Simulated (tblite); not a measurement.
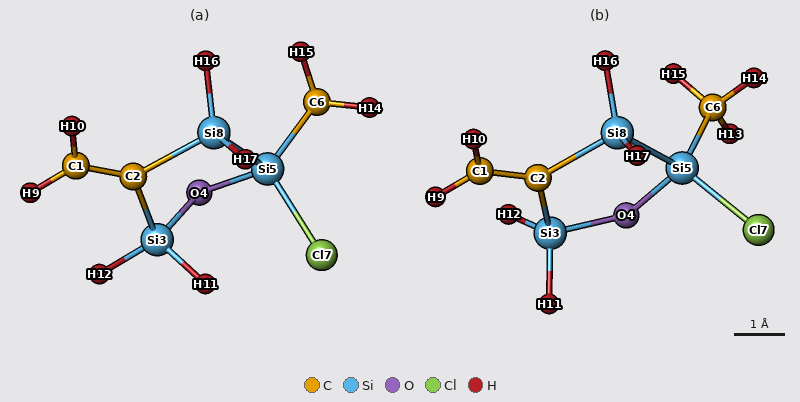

The structure of C3H9ClOSi3 before (left) and after (right) a relaxation, at one scale.

A ball-and-stick model, seen at a tilt.

Theory: GFN2-xTB geometry optimisation, gas phase (tblite 0.8.0). 

Describe what moved and what it gained.

Answer. Over 100 geometry steps the energy falls by 1.305 eV. The atom that moves furthest after the best rigid fit is H12 (1.42 Å). By element the largest moves are H 1.42 Å, Cl 0.98 Å, O 0.89 Å, Si 0.43 Å, C 0.26 Å. Near-neighbour distances that change, for instance: Si3–Si5 2.642 → 2.969 Å, O4–Si5 1.740 → 1.644 Å, Si3–O4 1.720 → 1.635 Å, Si5–Si8 2.252 → 2.312 Å. Bond angles that change, for instance: Si3–O4–Si5 99.5° → 129.8°, Si3–C2–Si8 103.1° → 112.9°, C6–Si5–Si8 111.8° → 121.4°. Among other motions, torsion angles change about Si3–O4 by about 65°, C2–Si3 by about 45°, O4–Si5 by about 45°. The run took 2 s on 1 thread of Arm Neoverse N1, on a shared host.
